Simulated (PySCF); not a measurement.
# C4H12O2Si: what the fields show

The calculation's input:

```
{"job": {"kind": "uv", "xc": "B3LYP", "basis": "def2-SVPD", "nstates": 8, "ntriplets": 3}, "charge": 0, "multiplicity": 1}
C      3.043244     0.020023     0.062499
Si     1.345706    -0.568595     0.657508
O      0.361430     0.427448    -0.169216
C     -1.022033     0.571503    -0.104452
C     -1.520531     1.207684    -1.398464
C     -1.704921    -0.776078     0.147299
O     -1.266428    -1.366376     1.341455
H      3.175329     1.088639     0.197020
H      3.207287    -0.201422    -0.986947
H      3.818655    -0.484182     0.628972
H      1.165614    -1.982108     0.326898
H      1.230850    -0.361594     2.108296
H     -1.256292     1.236696     0.745826
H     -0.995587     2.143504    -1.568442
H     -1.322539     0.542445    -2.234757
H     -2.587982     1.402496    -1.340213
H     -2.795132    -0.643780     0.147366
H     -1.426383    -1.473858    -0.644011
H     -1.460090    -0.773195     2.075900
```

Launched as:

```sh
OMP_NUM_THREADS=1 python probes_run.py task.json out
```

Geometry: GFN2-xTB.

The calculation used PySCF, B3LYP/def2-SVPD, SCF density, gas phase.

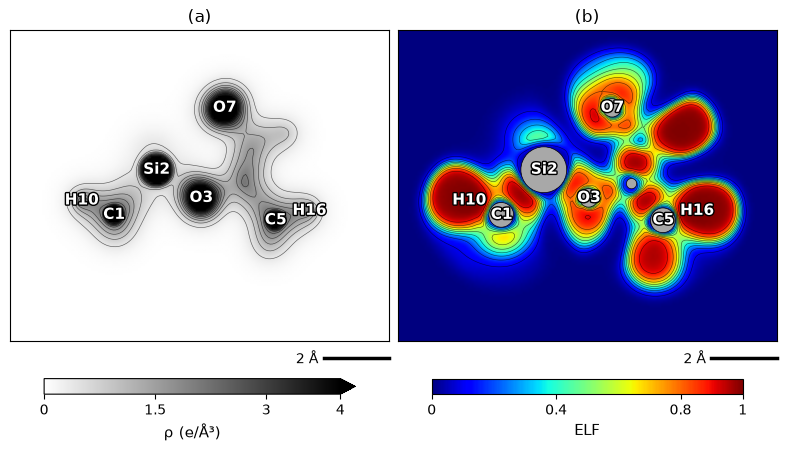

Figure 1. (a) total electron density; (b) ELF on the plane of atoms Si2, C1 and H10. Grey discs cover the atomic cores in the ELF map.

Interpret the plot.

Atoms in the plane: C, Si, O and H. Si–O (1.63 Å): the density is about 1.1 e/Å³ at the midpoint; the ELF peaks at about 0.85 between the atoms: a polar covalent bond. C–Si (1.89 Å): ρ at the midpoint is about 0.96 e/Å³; the ELF peaks at about 1 between the atoms; a covalent bond. C–H (1.08 Å): ρ at the midpoint is about 1.9 e/Å³; the ELF climbs to about 1 towards the hydrogen, as it does in any bond to H; a covalent bond by its length. The ELF also peaks beside O3, away from the bonds: lone-pair regions.

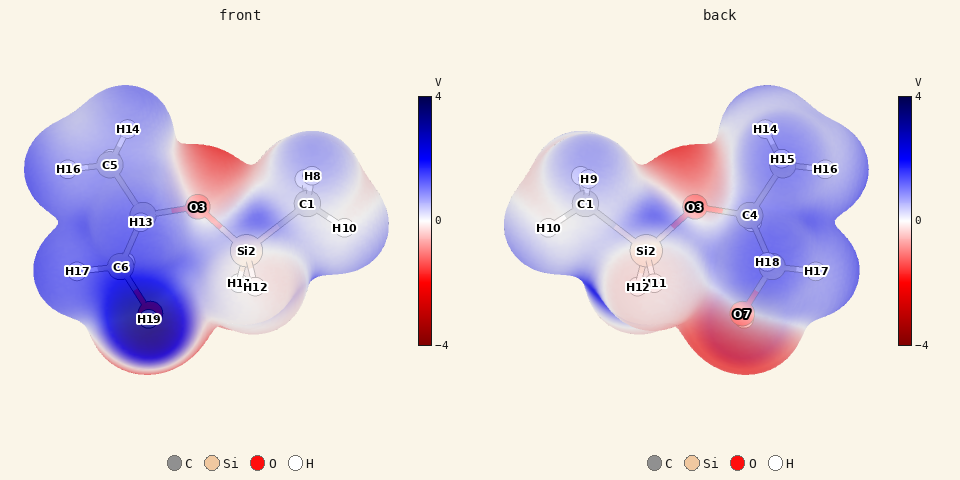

Figure 2. The molecular electrostatic potential painted on the density surface at 0.004 e/bohr³, seen from the front and from behind; red is negative and blue positive.

Describe the electrostatic potential map.

The most negative region (about −1.6 V) lies over O7, the most positive (about +3.1 V) over H19. O7 is a likely acceptor of a hydrogen bond.

Run time: the TDDFT B3LYP/def2-SVPD run behind this (19 atoms in its input) took 1.8 min of wall time on one thread of Arm Neoverse N1, with a peak memory of 1 GiB. The host was shared with other jobs.
